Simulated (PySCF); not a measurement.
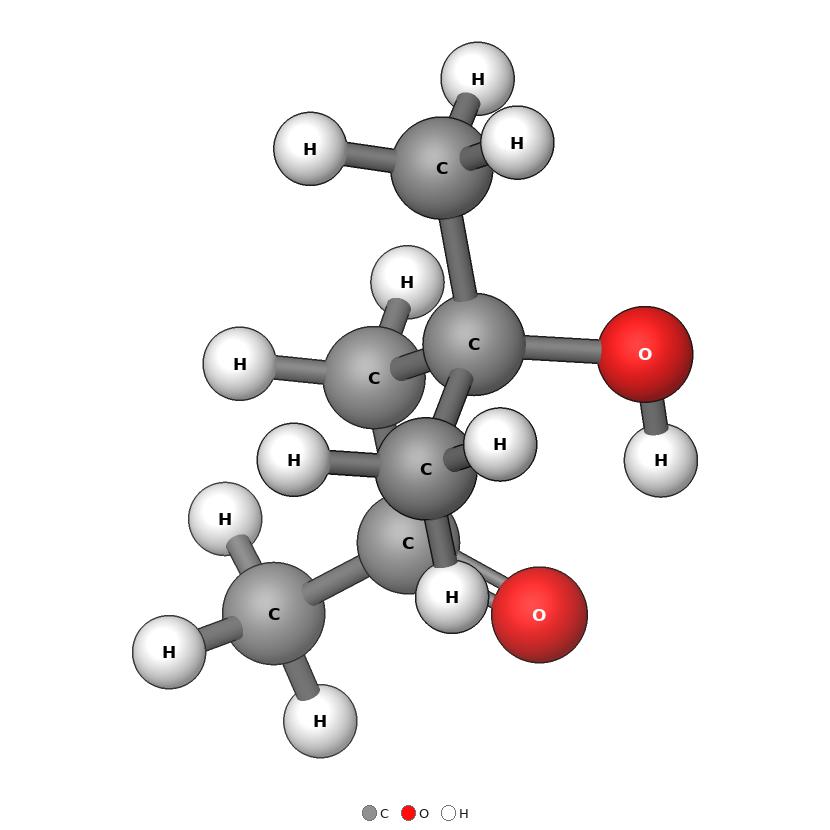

Computed geometry: PBE0-D3(BJ)/def2-SVP optimisation. No frequency run is at hand to confirm it as a minimum. Properties computed with PBE0/def2-SVPD, gas phase (PySCF 2.14.0). Excitations: vertical, linear response.

Predict the main results.

The species is C6H12O2 (`CC(=O)CC(C)(C)O`).
- dipole moment: 3.96 D
- HOMO energy (Kohn–Sham orbital): −7.55 eV
- LUMO energy (Kohn–Sham orbital): −0.93 eV
- HOMO–LUMO gap: 6.62 eV
- mean static polarisability: 81.0 bohr³
- lowest vertical singlet excitation: 4.45 eV
- its oscillator strength: 0.000
- brightest of the 10 lowest singlets: 6.82 eV
- its oscillator strength: 0.03

Cost: the TDDFT PBE0/def2-SVPD run behind this (20 atoms in its input) took 3.2 min of wall time on one thread (processor not recorded).
